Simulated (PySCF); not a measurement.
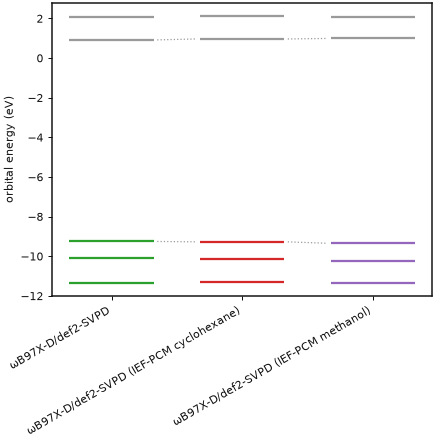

Frontier orbital energies of C₄H₃N, SMILES C#C[C@@H]1C=N1 at one geometry, PySCF, at a PBE0-D3(BJ)/def2-SVP geometry (no frequency check). Empty levels are grey, levels within 0.1 eV stand side by side; all columns show the same few orbitals around the gap. Dotted lines join the HOMOs and the LUMOs.

> How do the frontier levels move from column to column?

The separation grows from 10.17 eV (ωB97X-D/def2-SVPD) to 10.34 eV (ωB97X-D/def2-SVPD (IEF-PCM methanol)).

| level | HOMO (eV) | LUMO (eV) | separation (eV) |
| --- | --- | --- | --- |
| ωB97X-D/def2-SVPD | −9.26 | 0.92 | 10.17 |
| ωB97X-D/def2-SVPD (IEF-PCM cyclohexane) | −9.28 | 0.96 | 10.24 |
| ωB97X-D/def2-SVPD (IEF-PCM methanol) | −9.35 | 0.99 | 10.34 |

Limits of at least one run: empty levels above zero depend strongly on the basis.

Cost: 3 timed runs behind this (TDDFT wB97X-D/def2-SVPD; inputs of 8 atoms) took 17 to 27 s of wall time each, on one thread of Intel Xeon at 2.5 GHz. The hosts were shared, so the times are rough.
